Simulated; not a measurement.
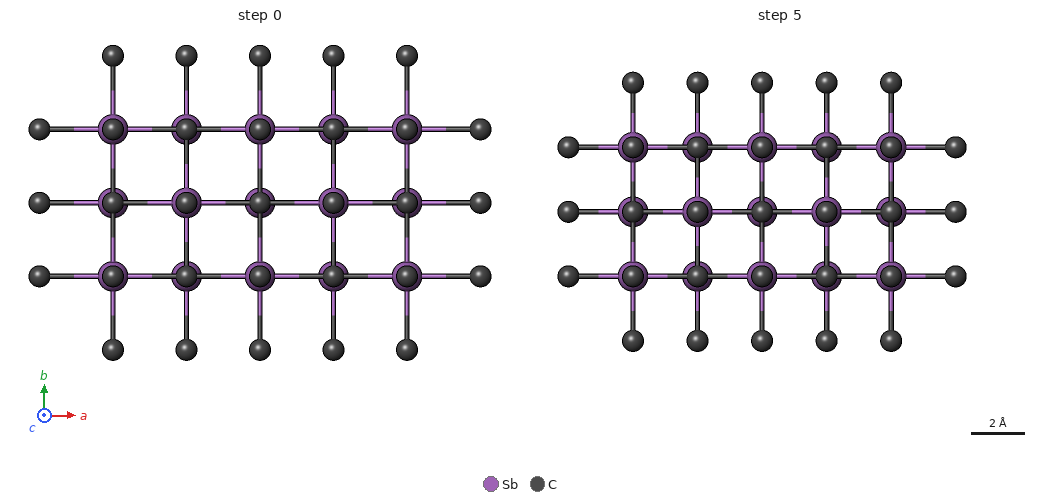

The structure of a crystal of SbC (a generated structure, set up in Fm-3m) (coarse preliminary run) before (left) and after (right) a relaxation, at one scale.

The picture is a ball-and-stick view of the conventional cell (4 times the calculation's cell), repeated 2 × 1 × 1 with one cell outlined, seen along the c axis. Lengths and directions refer to the drawn axes.

Theory: DFT PBE, scalar-relativistic, plane waves, PAW.

Input
```yaml
crystal:
  lattice:
    - [0.0, 2.78684336, 2.78684336]
    - [2.78684336, 0.0, 2.78684336]
    - [2.78684336, 2.78684336, 0.0]
  atoms:
    - { symbol: Sb, position: [0.0, 0.0, 0.0] }
    - { symbol: C, position: [0.5, 0.5, 0.5] }
basis:
  ecutwfc: 420
kpoints:
  mp_grid: { grid: [6, 6, 6] }
hamiltonian:
  xc: pbe
scf:
  occupations: { method: gaussian, width: 0.1 }
  lower_state_search: "off"
output:
  forces: true
  stress: true
  eigenvalues: true
relax:
  adjacent_minimum: "off"
  f_tol: 0.04
  max_steps: 70
  cell: { stress_tol: 0.4 }
```

Run as
```bash
dft run input.yaml --threads 1 --pin off --max-ram 2048MiB --backend cpu --events-out ev --progress --plain --runs-dir out
```

What changed between the two?

Answer. The energy falls by 636 meV per atom in 4 accepted moves (5 points after the start). All forces vanish by symmetry, so only the cell relaxes. The pressure goes from −19.61 to 0.00 GPa. The SCF was repeated once at an unchanged geometry on a basis and grid sized afresh for the cell, which shifted the energy by 2.2 meV per atom at most. No atom moves by more than 0.005 Å relative to the cell. The drawn cell changes as follows: a = b = c 5.574 → 4.894 Å (−12.2 %); the volume changes by −32.3 %. Some distances before and after: Sb1–C2 2.787 → 2.447 Å. The space group stays Fm-3m (No. 225). The run took 4.8 s on 1 thread of Arm Neoverse V2, with other jobs on the host, peak memory 0.29 GiB.
